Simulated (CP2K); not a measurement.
# CH6FNSi (SMILES CN[SiH2]F): levels of theory compared

Wanted: a comparison of 3 runs (B3LYP/6-31G*, PBE0/TZV2P-MOLOPT-PBE0-GTH, revPBE-D3(BJ)/TZV2P-MOLOPT-PBE-GTH) of CH6FNSi. 

The calculation is run with CP2K 2026.2.

4 further runs of the same task are left out: 2 that didn't finish, 2 set aside as unsound or not needed.

**1. The system as given**

CH6FNSi: 10 atoms, total charge 0, spin state singlet. As SMILES, `CN[SiH2]F`. Geometry: relaxed at PBE0-D4/def2-TZVP. This is one conformer, not always the lowest.

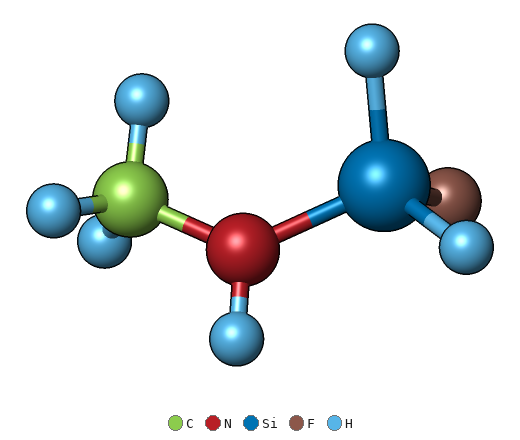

Viewed from a chosen angle; carbon green, nitrogen red, silicon blue, fluorine brown, hydrogen blue.

**2. The energy at B3LYP/6-31G(d) (spherical functions) (run 1)**

The input, qs.inp:

```
&GLOBAL
   PROJECT qs
   RUN_TYPE ENERGY
   PRINT_LEVEL MEDIUM
&END GLOBAL

&FORCE_EVAL
   METHOD Quickstep
   &DFT
      BASIS_SET_FILE_NAME ./6_31gs.basis
      POTENTIAL_FILE_NAME POTENTIAL
      CHARGE 0
      MULTIPLICITY 1
      &QS
         METHOD GAPW
         EPS_DEFAULT 1.0E-10
      &END QS
      &MGRID
         CUTOFF 280
         REL_CUTOFF 50
         NGRIDS 4
      &END MGRID
      &POISSON
         PERIODIC NONE
         POISSON_SOLVER MULTIPOLE
      &END POISSON
      &SCF
         SCF_GUESS ATOMIC
         EPS_SCF 1.0E-07
         MAX_SCF 150
         ADDED_MOS 3
         &DIAGONALIZATION
            ALGORITHM STANDARD
         &END DIAGONALIZATION
         &MIXING
            METHOD DIRECT_P_MIXING
            ALPHA 0.4
         &END MIXING
      &END SCF
      &XC
         &XC_FUNCTIONAL
            &HYB_GGA_XC_B3LYP
            &END HYB_GGA_XC_B3LYP
         &END XC_FUNCTIONAL
         &HF
            FRACTION 0.2
            &SCREENING
               EPS_SCHWARZ 1.0E-10
               SCREEN_ON_INITIAL_P F
            &END SCREENING
            &INTERACTION_POTENTIAL
               POTENTIAL_TYPE COULOMB
            &END INTERACTION_POTENTIAL
            &MEMORY
               MAX_MEMORY 1050
            &END MEMORY
         &END HF
      &END XC
      &PRINT
         &MOMENTS
            PERIODIC F
            REFERENCE COM
            MAX_MOMENT 1
         &END MOMENTS
         &MO ON
            ENERGIES T
            OCCUPATION_NUMBERS T
            NDIGITS 6
            &EACH
               QS_SCF 0
            &END EACH
            ADD_LAST NUMERIC
         &END MO
         &LOWDIN ON
         &END LOWDIN
         &HIRSHFELD OFF
         &END HIRSHFELD
      &END PRINT
   &END DFT
   &SUBSYS
      &CELL
         ABC [angstrom] 10.6 10.5 10.5
         PERIODIC NONE
      &END CELL
      &COORD
         UNIT bohr
         C     -1.6058893     1.6198732    -1.3400048
         N     -0.9622485    -0.1481545     0.6481761
         Si     1.9384811    -1.3991532     1.1544337
         F      2.7304653    -3.5986055    -0.7812128
         H     -2.4764861     0.7060017    -2.9814209
         H     -2.8950604     3.0808205    -0.6504437
         H      0.1054467     2.5711614    -1.9942280
         H     -2.4704390    -0.9796340     1.4598134
         H      1.9435833    -2.5628466     3.6978161
         H      3.8488052     0.6135941     0.7929291
      &END COORD
      &TOPOLOGY
         &CENTER_COORDINATES
         &END CENTER_COORDINATES
      &END TOPOLOGY
      &KIND C
         BASIS_SET 6-31Gs
         POTENTIAL ALL
         LEBEDEV_GRID 194
         RADIAL_GRID 100
      &END KIND
      &KIND N
         BASIS_SET 6-31Gs
         POTENTIAL ALL
         LEBEDEV_GRID 194
         RADIAL_GRID 100
      &END KIND
      &KIND Si
         BASIS_SET 6-31Gs
         POTENTIAL ALL
         LEBEDEV_GRID 194
         RADIAL_GRID 100
      &END KIND
      &KIND F
         BASIS_SET 6-31Gs
         POTENTIAL ALL
         LEBEDEV_GRID 194
         RADIAL_GRID 100
      &END KIND
      &KIND H
         BASIS_SET 6-31Gs
         POTENTIAL ALL
         LEBEDEV_GRID 194
         RADIAL_GRID 100
      &END KIND
   &END SUBSYS
&END FORCE_EVAL
```

Command:

```bash
$ OMP_NUM_THREADS=1 cp2k.psmp qs.inp > qs.out
```

What it wrote:

```text
CP2K| version string:                                       CP2K version 2026.2
[...]
 GLOBAL| Method name                                                        CP2K
[...]
 GLOBAL| Run type                                                         ENERGY
[...]
 DFT| Spin restricted Kohn-Sham (RKS) calculation                            RKS
 DFT| Multiplicity                                                             1
[...]
 DFT| Charge                                                                   0
[...]
 FUNCTIONAL| HYB_GGA_XC_B3LYP:
[...]
 QS| Method:                                                                GAPW
[...]
 QS| Density cutoff [a.u.]:                                                140.0
[...]
 QS| Relative density cutoff [a.u.]:                                        25.0
[...]
                             - Atoms:                                         10
[...]
                             - Spherical basis functions:                     72
[...]
 Number of electrons:                                                         42
[...]
     1 P_Mix/Diag. 0.40E+00    9.1     0.48840823      -486.3742337987 -4.86E+02
[...]
    14 DIIS/Diag.  0.66E-07    2.8     0.00000010      -485.8736394430 -1.08E-12
  *** SCF run converged in    14 steps ***
[...]
  Overlap energy of the core charge distribution:               0.00000276304841
  Self energy of the core charge distribution:               -315.59896404497789
  Core Hamiltonian energy:                                   -177.78442325558893
  Hartree energy:                                              85.24662075887004
  Exchange-correlation energy:                                -13.04431085180602
  Hartree-Fock Exchange energy:                                -8.89594096346756
[...]
 ENERGY| Total FORCE_EVAL ( QS ) energy [hartree]           -485.873639442996364
[...]
```

Wall time 48 s (1 thread of Arm Neoverse N1, shared host); peak memory 0.63 GiB.

**3. A single-point energy at PBE0/TZV2P-MOLOPT-PBE0-GTH (core potential) (run 2)**

The input, qs.inp:

```
&global
 project_name qs
 run_type ENERGY
 print_level MEDIUM
&end global
&force_eval
 method QS
 &dft
  basis_set_file_name BASIS_MOLOPT_UZH
  basis_set_file_name BASIS_ADMM_UZH
  potential_file_name POTENTIAL_UZH
  charge 0
  multiplicity 1
  &qs
   method GPW
   eps_default 1.0E-10
  &end qs
  &mgrid
   cutoff 400
   rel_cutoff 50
   ngrids 4
  &end mgrid
  &poisson
   periodic NONE
   poisson_solver MULTIPOLE
  &end poisson
  &scf
   scf_guess ATOMIC
   eps_scf 1.0E-06
   max_scf 30
   &ot ON
    minimizer DIIS
    preconditioner FULL_SINGLE_INVERSE
   &end ot
   &outer_scf
    eps_scf 1.0E-06
    max_scf 8
   &end outer_scf
  &end scf
  &xc
   &xc_functional
    &pbe
     scale_x 0.75
     scale_c 1.0
    &end pbe
   &end xc_functional
   &hf
    fraction 0.25
    &screening
     eps_schwarz 1.0E-09
     screen_on_initial_p F
    &end screening
    &interaction_potential
     potential_type COULOMB
    &end interaction_potential
    &memory
     max_memory 1050
    &end memory
   &end hf
  &end xc
  &auxiliary_density_matrix_method
   admm_type ADMMS
   exch_correction_func PBEX
  &end auxiliary_density_matrix_method
  &print
   &moments
    periodic F
    reference COM
    max_moment 1
   &end moments
   &mo_cubes
    nlumo 5
    nhomo -1
    write_cube F
   &end mo_cubes
   &hirshfeld OFF
   &end hirshfeld
  &end print
 &end dft
 &subsys
  &cell
   abc [angstrom] 10.6 10.5 10.5
   periodic NONE
  &end cell
  &coord
   C     -0.849800     0.857200    -0.709100
   N     -0.509200    -0.078400     0.343000
   Si     1.025800    -0.740400     0.610900
   F      1.444900    -1.904300    -0.413400
   H     -1.310500     0.373600    -1.577700
   H     -1.532000     1.630300    -0.344200
   H      0.055800     1.360600    -1.055300
   H     -1.307300    -0.518400     0.772500
   H      1.028500    -1.356200     1.956800
   H      2.036700     0.324700     0.419600
  &end coord
  &topology
   &center_coordinates
   &end center_coordinates
  &end topology
  &kind C
   basis_set ORB TZV2P-MOLOPT-PBE0-GTH-q4
   basis_set AUX_FIT admm-tzp-q4
   potential GTH-PBE0-q4
  &end kind
  &kind N
   basis_set ORB TZV2P-MOLOPT-PBE0-GTH-q5
   basis_set AUX_FIT admm-tzp-q5
   potential GTH-PBE0-q5
  &end kind
  &kind Si
   basis_set ORB TZV2P-MOLOPT-PBE0-GTH-q4
   basis_set AUX_FIT admm-tzp-q4
   potential GTH-PBE0-q4
  &end kind
  &kind F
   basis_set ORB TZV2P-MOLOPT-PBE0-GTH-q7
   basis_set AUX_FIT admm-tzp-q7
   potential GTH-PBE0-q7
  &end kind
  &kind H
   basis_set ORB TZV2P-MOLOPT-PBE0-GTH-q1
   basis_set AUX_FIT admm-tzp-q1
   potential GTH-PBE0-q1
  &end kind
 &end subsys
&end force_eval
```

Command:

```bash
$ OMP_NUM_THREADS=1 cp2k.psmp -i qs.inp -o qs.out
```

What it wrote:

```text
CP2K| version string:                                       CP2K version 2026.2
[...]
 GLOBAL| Method name                                                        CP2K
[...]
 GLOBAL| Run type                                                         ENERGY
[...]
 DFT| Spin restricted Kohn-Sham (RKS) calculation                            RKS
 DFT| Multiplicity                                                             1
[...]
 DFT| Charge                                                                   0
[...]
 FUNCTIONAL| PBE:
 QS| Method:                                                                 GPW
[...]
 QS| Density cutoff [a.u.]:                                                200.0
[...]
 QS| Relative density cutoff [a.u.]:                                        25.0
[...]
                             - Atoms:                                         10
[...]
                             - Spherical basis functions:                    200
[...]
 Number of electrons:                                                         26
[...]
     1 OT DIIS     0.80E-01    8.3     0.11817923       -44.6213584489 -4.46E+01
[...]
  *** SCF run converged in    27 steps ***
[...]
  Overlap energy of the core charge distribution:               0.00000112028417
  Self energy of the core charge distribution:               -122.25377840154218
  Core Hamiltonian energy:                                     35.04352385655226
  Hartree energy:                                              52.17405948024880
  Exchange-correlation energy:                                 -9.51249569669907
  Hartree-Fock Exchange energy:                                -2.86141715820560
  Total energy:                                               -47.41010679936161
[...]
 HOMO - LUMO gap [eV] :    8.112328
 ENERGY| Total FORCE_EVAL ( QS ) energy [hartree]            -47.410106799361614
[...]
```

Wall time 2.1 min (1 thread of Arm Neoverse N1, shared host); peak memory 1 GiB.

**4. The energy at revPBE-D3(BJ)/TZV2P-MOLOPT-PBE-GTH (core potential) (run 3)**

The input, molecule.inp:

```
&GLOBAL
 PROJECT_NAME molecule
 RUN_TYPE ENERGY
 PRINT_LEVEL MEDIUM
&END

&FORCE_EVAL
 METHOD QS
 &DFT
  BASIS_SET_FILE_NAME BASIS_MOLOPT_UZH
  POTENTIAL_FILE_NAME POTENTIAL_UZH
  CHARGE 0
  MULTIPLICITY 1
  &QS
   METHOD GPW
   EPS_DEFAULT 1.0E-10
  &END
  &MGRID
   CUTOFF 400
   REL_CUTOFF 50
   NGRIDS 4
  &END
  &POISSON
   PERIODIC NONE
   POISSON_SOLVER MULTIPOLE
  &END
  &SCF
   SCF_GUESS ATOMIC
   EPS_SCF 1.0E-06
   MAX_SCF 80
   ADDED_MOS 3
   &DIAGONALIZATION
    ALGORITHM STANDARD
   &END
   &MIXING
    METHOD BROYDEN_MIXING
    ALPHA 0.3
    NBUFFER 8
   &END
  &END
  &XC
   &XC_FUNCTIONAL
    &PBE
     PARAMETRIZATION REVPBE
    &END
   &END
   &VDW_POTENTIAL
    POTENTIAL_TYPE PAIR_POTENTIAL
    &PAIR_POTENTIAL
     TYPE DFTD3(BJ)
     PARAMETER_FILE_NAME dftd3.dat
     REFERENCE_FUNCTIONAL revPBE
     R_CUTOFF 15
    &END
   &END
  &END
  &PRINT
   &MOMENTS
    PERIODIC F
    REFERENCE COM
    MAX_MOMENT 1
   &END
   &MO ON
    ENERGIES T
    OCCUPATION_NUMBERS T
    NDIGITS 6
    &EACH
     QS_SCF 0
    &END
    ADD_LAST NUMERIC
   &END
   &HIRSHFELD OFF
   &END
  &END
 &END
 &SUBSYS
  &CELL
   ABC [angstrom] 10.6 10.5 10.5
   PERIODIC NONE
  &END
  &COORD
   SCALED T
   C    0.39602358   0.59468571   0.41441429
   N    0.42815566   0.50558095   0.51461429
   Si   0.57296698   0.44253333   0.54012857
   F    0.61250472   0.33168571   0.44257619
   H    0.35256132   0.54862857   0.33169048
   H    0.33166509   0.66831429   0.44916667
   H    0.48145755   0.64262857   0.38144286
   H    0.35286321   0.46367619   0.55551905
   H    0.57322170   0.38388571   0.66830952
   H    0.66833491   0.54397143   0.52190952
  &END
  &KIND C
   BASIS_SET TZV2P-MOLOPT-PBE-GTH-q4
   POTENTIAL GTH-PBE-q4
  &END
  &KIND N
   BASIS_SET TZV2P-MOLOPT-PBE-GTH-q5
   POTENTIAL GTH-PBE-q5
  &END
  &KIND Si
   BASIS_SET TZV2P-MOLOPT-PBE-GTH-q4
   POTENTIAL GTH-PBE-q4
  &END
  &KIND F
   BASIS_SET TZV2P-MOLOPT-PBE-GTH-q7
   POTENTIAL GTH-PBE-q7
  &END
  &KIND H
   BASIS_SET TZV2P-MOLOPT-PBE-GTH-q1
   POTENTIAL GTH-PBE-q1
  &END
 &END
&END
```

Command:

```bash
$ OMP_NUM_THREADS=1 cp2k.psmp molecule.inp > molecule.out
```

What it wrote:

```text
CP2K| version string:                                       CP2K version 2026.2
[...]
 GLOBAL| Method name                                                        CP2K
[...]
 GLOBAL| Run type                                                         ENERGY
[...]
 DFT| Spin restricted Kohn-Sham (RKS) calculation                            RKS
 DFT| Multiplicity                                                             1
[...]
 DFT| Charge                                                                   0
[...]
 FUNCTIONAL| PBE:
[...]
 QS| Method:                                                                 GPW
[...]
 QS| Density cutoff [a.u.]:                                                200.0
[...]
 QS| Relative density cutoff [a.u.]:                                        25.0
[...]
                             - Atoms:                                         10
[...]
                             - Spherical basis functions:                    200
[...]
 Number of electrons:                                                         26
[...]
     1 NoMix/Diag. 0.30E+00    2.1     0.75599326       -47.0505797808 -4.71E+01
[...]
  *** SCF run converged in    22 steps ***
[...]
  Overlap energy of the core charge distribution:               0.00000101720001
  Self energy of the core charge distribution:               -121.22872331988880
  Core Hamiltonian energy:                                     35.15062763433755
  Hartree energy:                                              51.04752487321686
  Exchange-correlation energy:                                -12.48058187333681
  Dispersion energy:                                           -0.01631288219928
  Total energy:                                               -47.52746455067047
[...]
 ENERGY| Total FORCE_EVAL ( QS ) energy [hartree]            -47.527464550670466
[...]
```

Wall time 68 s (1 thread of Arm Neoverse N1, shared host); peak memory 1.5 GiB.

**5. Overview of the runs**

```csv
run,level,core potential,scheme,energy (Eh),dipole moment (D),HOMO energy (eV),LUMO energy (eV),wall time
1,B3LYP/6-31G* (spherical functions),none,GAPW,-485.873639,2.12,-6.82,1.38,48 s
2,PBE0/TZV2P-MOLOPT-PBE0-GTH (core potential),GTH-PBE0,GPW,-47.410107,2.16,-7.32,0.79,2.1 min
3,revPBE-D3(BJ)/TZV2P-MOLOPT-PBE-GTH (core potential),GTH-PBE,GPW,-47.527465,2.13,-5.92,-0.04,68 s
```

**6. Results**

| quantity | value |
| --- | --- |
| run 3: total energy | -47.52746 Eh |
| run 3: dipole moment | 2.13 D |
| run 3: HOMO energy | -5.92 eV |
| run 3: LUMO energy | -0.04 eV |
| run 3: HOMO–LUMO gap | 5.88 eV |
| run 3: dispersion energy | -42.83 kJ/mol |

**Reading.** The dipole moment (its size) runs from 2.12 D (B3LYP/6-31G*) to 2.16 D (PBE0/TZV2P-MOLOPT-PBE0-GTH). The two ends differ in method and basis and core potential. The HOMO–LUMO gap runs from 5.88 eV (revPBE-D3(BJ)/TZV2P-MOLOPT-PBE-GTH) to 8.21 eV (B3LYP/6-31G*). Totals of different functionals can't be ranked against each other. Some runs of one species differ in core potentials or relativity; totals across that change don't compare. All runs together took 4.1 min, the longest 2.1 min.
